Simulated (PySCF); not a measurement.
**From one method to the next for H2O2Zn**

What do other methods print for H2O2Zn?

Computed with PySCF 2.14.0. Level: each script names its method and basis.

1 further run of the same task is left out (it didn't finish).

## Step 1: The system as given

H2O2Zn: 5 atoms, charge 0, spin multiplicity 1.

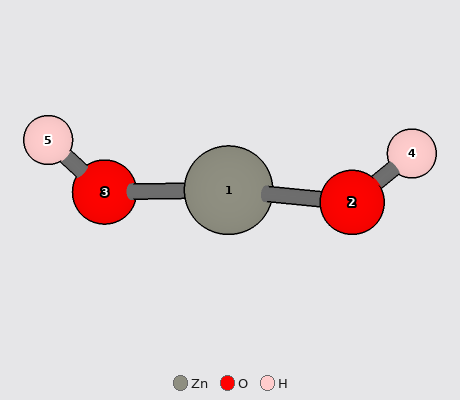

The starting geometry (zinc grey, oxygen red, hydrogen pink); atoms are numbered from 1 in the order of the file.

## Step 2: Base script

Input file input.py:

```python
from pyscf import gto, dft

mol = gto.M(
    atom='Zn 0 -0.0162 0; O -0.0243 0.0676 1.7637; O 0.0243 0.0676 -1.7637; H -0.6367 -0.5352 2.1887; H 0.6367 -0.5352 -2.1887',
    basis='cc-pvdz',
    charge=0,
    spin=0,
    verbose=3,
)
mf = dft.RKS(mol, xc='mn15l')
mf.kernel()
mf.dip_moment()
print('orbital energies (hartree):', mf.mo_energy[..., max(0, mol.nelec[1]-3):mol.nelec[0]+3].round(4))
```

Started as:

```sh
OMP_NUM_THREADS=1 python input.py
```

The log of the run:

```text
converged SCF energy = -1930.95701258661
Dipole moment(X, Y, Z, Debye): -0.00000, -1.86797, -0.00000
orbital energies (hartree): [-0.2844 -0.2554 -0.2549 -0.054   0.002   0.0057]
```

Run time: 16 s. Hardware: 1 thread of Arm Neoverse N1, shared host; peak memory 0.4 GiB.

It gives: E(SCF) = -1930.957013 Eh, μ = 1.87 D.

## Step 3: CASCI (RHF)

Run 1 changes step after the SCF: none → casci; SCF type: RKS → RHF; functional: mn15l → none (Hartree–Fock); active space: none → 6 electrons in 8 orbitals.

Edit input.py of step 2 so:

```diff
@@ -1,2 +1,2 @@
-from pyscf import gto, dft
+from pyscf import gto, scf, mcscf
 
@@ -9,4 +9,7 @@
 )
-mf = dft.RKS(mol, xc='mn15l')
+mf = scf.RHF(mol)
 mf.kernel()
+mc = mcscf.CASCI(mf, 8, 6)
+mc.kernel()
+mc.analyze()
 mf.dip_moment()
```

Started as:

```sh
OMP_NUM_THREADS=1 python input.py
```

The log of the run:

```text
converged SCF energy = -1928.76646846563
CASCI E = -1928.76906572767  E(CI) = -8.34173325234724  S^2 = 0.0000000
Dipole moment(X, Y, Z, Debye):  0.00000, -2.24161, -0.00000
orbital energies (hartree): [-0.4695 -0.454  -0.4532  0.0503  0.0897  0.0965]
```

Wall time 4.4 s (1 thread of Arm Neoverse N1, shared host).

This run: E(SCF) = -1928.766468 Eh, E(CAS) − E(SCF) = -0.00260 Eh, μ = 2.24 D (of the SCF density).

## Step 4: Lc_wpbe

Run 2 changes functional: mn15l → lc_wpbe.

Edit input.py of step 2 so:

```diff
@@ -9,3 +9,3 @@
 )
-mf = dft.RKS(mol, xc='mn15l')
+mf = dft.RKS(mol, xc='lc_wpbe')
 mf.kernel()
```

Started as:

```sh
OMP_NUM_THREADS=1 python input.py
```

The log of the run:

```text
converged SCF energy = -1930.80495928552
Dipole moment(X, Y, Z, Debye):  0.00000, -2.04353,  0.00000
orbital energies (hartree): [-0.4273 -0.4003 -0.4002  0.0388  0.0815  0.087 ]
```

Wall time 36 s (1 thread of Arm Neoverse N1, shared host).

Result: E(SCF) = -1930.804959 Eh, μ = 2.04 D.

## Step 5: Pw91

Run 3 changes functional: mn15l → pw91.

Edit input.py of step 2 so:

```diff
@@ -9,3 +9,3 @@
 )
-mf = dft.RKS(mol, xc='mn15l')
+mf = dft.RKS(mol, xc='pw91')
 mf.kernel()
```

Started as:

```sh
OMP_NUM_THREADS=1 python input.py
```

The log of the run:

```text
converged SCF energy = -1931.23234881028
Dipole moment(X, Y, Z, Debye): -0.00000, -1.81134, -0.00000
orbital energies (hartree): [-0.2689 -0.2373 -0.2367 -0.071  -0.0144 -0.0112]
```

It took 10 s on 1 thread of Arm Neoverse N1, shared host.

Result: E(SCF) = -1931.232349 Eh, μ = 1.81 D.

## Step 6: Side by side

```csv
run,E(SCF) (hartree),from base (eV),gap (eV),SCF dipole (D),after the SCF
base,-1930.957013,0,5.47,1.87,n/a
CASCI (RHF),-1928.766468,not comparable,13.70,2.24,CASCI correlation -0.071 eV
lc_wpbe,-1930.804959,not comparable,11.95,2.04,n/a
pw91,-1931.232349,not comparable,4.51,1.81,n/a
```

Wall time on 1 thread of Arm Neoverse N1, shared host, start-up included: base 16 s; CASCI (RHF) 4.4 s; lc_wpbe 36 s; pw91 10 s.

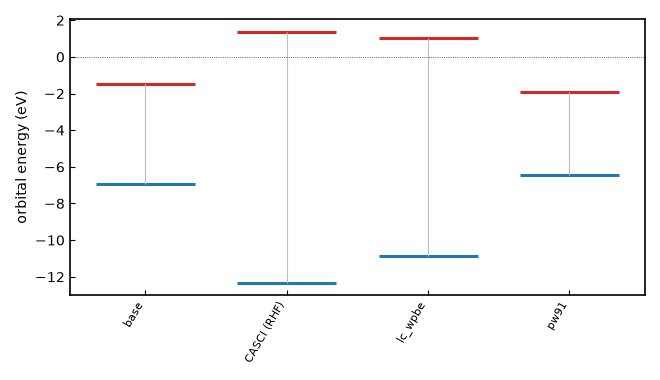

Frontier levels by run: filled blue, empty red.

**Reading.** A lower total energy from another functional means nothing by itself.
